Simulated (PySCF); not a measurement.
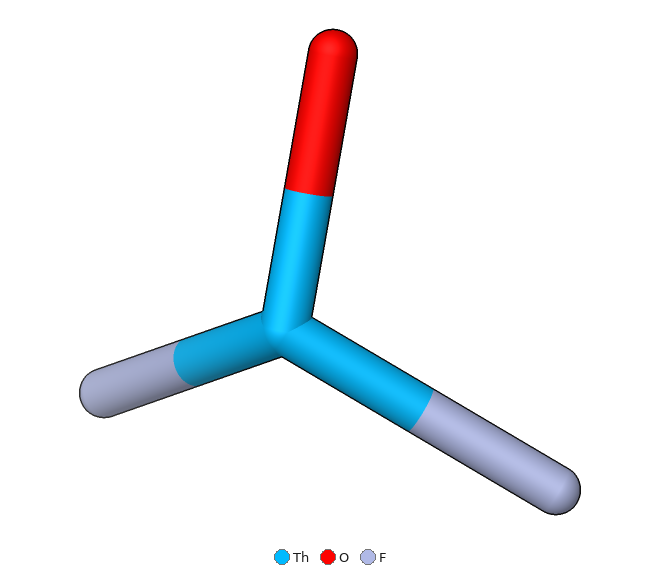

The species is neutral and a spin singlet. The geometry was computed by an optimisation with B3LYP/RSC97/def2-SVP with core potentials. Method: RKS-based B3LYP, Th Stuttgart RSC 1997 with ECP60, O def2-SVP, F def2-SVP; scalar-relativistic core potentials; density fitting (PySCF 2.14.0).

Question: Estimate the mean static polarisability.

Answer: 39.4 bohr³.

Question: What is the HOMO energy (Kohn–Sham orbital)?

Answer: −7.77 eV.

Question: What is the ideal-gas entropy at 298 K (rigid rotor, harmonic)?

Answer: 332.4 J/(mol K).

Question: Give the dipole moment at this level.

Answer: 5.91 D.

The search tried a few shapes and spins; others may lie lower.

Timing: the PySCF run behind this (4 atoms in its input) took 85 s of wall time on 4 threads of Arm Neoverse V2. The host was shared with other jobs, which can slow a run.
